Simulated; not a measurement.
**MgNH (triplet): trial inputs and their diagnosis at distance N1–Mg2 = 3.548 Å**

4 inputs are run for MgNH (triplet) as typed; the log has to tell whether the result can be used and what must change.

Computed with an electronic-structure code, Gaussian basis. Level: the settings change from run to run.

29 further runs of the same task are left out: 14 for a known fault of the program, 12 that didn't finish, 3 set aside as unsound or not needed. Runs told in other sessions of the task aren't counted.

## (1) What is computed

The geometry derives from a PBE0/def2-TZVP stationary point (not a proven minimum). One bond is set to the value named and the two fragments are kept rigid.

3 atoms, charge 0, spin multiplicity 3.

Atoms are counted from 1 here; the program's logs count them from 0.

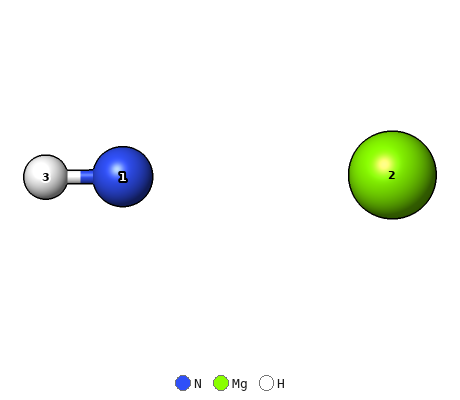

The structure; nitrogen blue, magnesium green, hydrogen white; atoms are numbered from 1 in the order of the file.

## (2) Input 1

Input file in.yaml:

```yaml
crystal:
  periodic: [false, false, false]
  atoms:
    - {symbol: N, position_ang: [0.000000, 0.000000, 0.845667]}
    - {symbol: Mg, position_ang: [0.000000, 0.000000, -2.702333]}
    - {symbol: H, position_ang: [0.000000, 0.000000, 1.856667]}
basis:
  gaussian: {orbitals: "6-31++G**"}
magnetization: {spin_polarized: false, initial_magnetization: 2}
hamiltonian: {xc: r2scan}
correlation: {active_space: {window: {electrons: 4, orbitals: 4}}}
```

Run with:

```bash
$ dft run in.yaml --threads 1 --pin off --events-out ev --progress --plain --max-ram 2393MiB
```

The program printed:

```text
Error: invalid value for `correlation.active_space`: it starts from restricted Hartree–Fock orbitals; set hamiltonian.xc: hf without magnetization.spin_polarized
```

It took 0.03 s on 1 thread of Arm Neoverse V2, shared host.

What is wrong: The run was refused. An active space is asked on a functional's orbitals. Cure: start from Hartree-Fock.

## (3) Input 2

Input file in.yaml:

```yaml
crystal:
  periodic: [false, false, false]
  atoms:
    - {symbol: N, position_ang: [0.000000, 0.000000, 0.845667]}
    - {symbol: Mg, position_ang: [0.000000, 0.000000, -2.702333]}
    - {symbol: H, position_ang: [0.000000, 0.000000, 1.856667]}
basis:
  gaussian: {orbitals: 6-31G}
magnetization: {spin_polarized: false, initial_magnetization: 2}
correlation: {method: fic_mrcisd_q, electrons: all}
accuracy: high
scf: {lower_state_search: full}
output: {forces: true}
```

Launched as before.

The program printed:

```text
Error: this correlation method needs an active space: name one as the reference
```

Wall time 0.03 s (1 thread of Arm Neoverse V2, shared host).

What is wrong: The run was refused. This method needs an active space and has none. To mend it, add an active_space block.

## (4) Input 3

Input file in.yaml:

```yaml
crystal:
  periodic: [false, false, false]
  atoms:
    - {symbol: N, position_ang: [0.000000, 0.000000, 0.845667]}
    - {symbol: Mg, position_ang: [0.000000, 0.000000, -2.702333]}
    - {symbol: H, position_ang: [0.000000, 0.000000, 1.856667]}
basis:
  gaussian: {orbitals: def2-mTZVP}
magnetization: {spin_polarized: false, initial_magnetization: 2}
hamiltonian: {xc: r2scan}
correlation: {method: sc_nevpt2, electrons: outside_noble_gas, active_space: {window: {electrons: 4, orbitals: 4}}}
scf: {lower_state_search: light}
```

Same command.

The program printed:

```text
Error: invalid value for `correlation.active_space`: it starts from restricted Hartree–Fock orbitals; set hamiltonian.xc: hf without magnetization.spin_polarized
```

Wall time 0.03 s (1 thread of Arm Neoverse V2, shared host).

**Diagnosis.** The run was refused. An active space is asked on a functional's orbitals. Fix: start from Hartree-Fock.

## (5) Input 4

Input file in.yaml:

```yaml
crystal:
  periodic: [false, false, false]
  atoms:
    - {symbol: N, position_ang: [0.000000, 0.000000, 0.845667]}
    - {symbol: Mg, position_ang: [0.000000, 0.000000, -2.702333]}
    - {symbol: H, position_ang: [0.000000, 0.000000, 1.856667]}
basis:
  gaussian: {orbitals: cc-pVDZ}
correlation: {method: fic_mrcisd_q, electrons: outside_noble_gas, active_space: {window: {electrons: 4, orbitals: 4}}}
accuracy: high
magnetization: {spin_polarized: true, initial_magnetization: 2}
```

The command is unchanged.

The program printed:

```text
Error: invalid value for `correlation.active_space`: it starts from restricted Hartree–Fock orbitals; set hamiltonian.xc: hf without magnetization.spin_polarized
```

Wall time 0.03 s (1 thread of Arm Neoverse V2, shared host).

What is wrong: The run was refused. An active space is asked on unrestricted orbitals. To mend it, drop spin_polarized: true.

## (6) How the runs ended

```
input                   level    ended                                                cause    time
    1   CASSCF(4,4)/6-31++G**  refused  an active space is asked on a functional's orbitals  0.03 s
    2    'fic_mrcisd_q'/6-31G  refused       this method needs an active space and has none  0.03 s
    3  NEVPT2(4,4)/def2-mTZVP  refused  an active space is asked on a functional's orbitals  0.03 s
    4   MRCISD+Q(4,4)/cc-pVDZ  refused    an active space is asked on unrestricted orbitals  0.03 s
```

4 refused.
